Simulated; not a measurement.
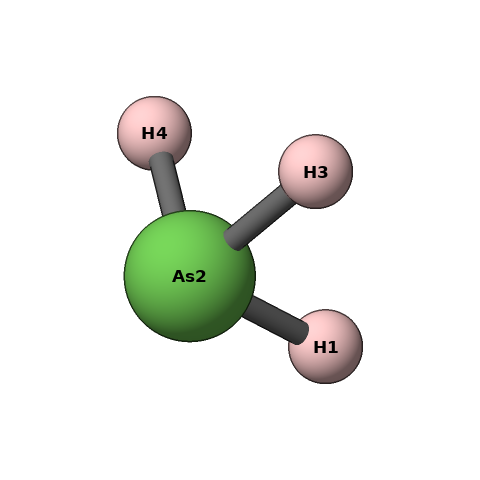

The questions are on Mulliken charges. The computed structure is the end point of a PBE0-D4/def2-TZVP optimisation. Level of theory: RKS PBE0-D4/def2-TZVP.

Give the Mulliken charges atom by atom.

```csv
atom,value (e)
H1,0.07
As2,−0.21
H3,0.07
H4,0.07
```

Mulliken values depend strongly on the basis set and can even reverse the polarity of a bond.

The PBE0-D4/def2-TZVP vibrational analysis behind this (4 atoms in its input) took 3.6 s of wall time on 8 threads of Arm Neoverse V2. The host was shared, so the time is rough. The program was a development build.
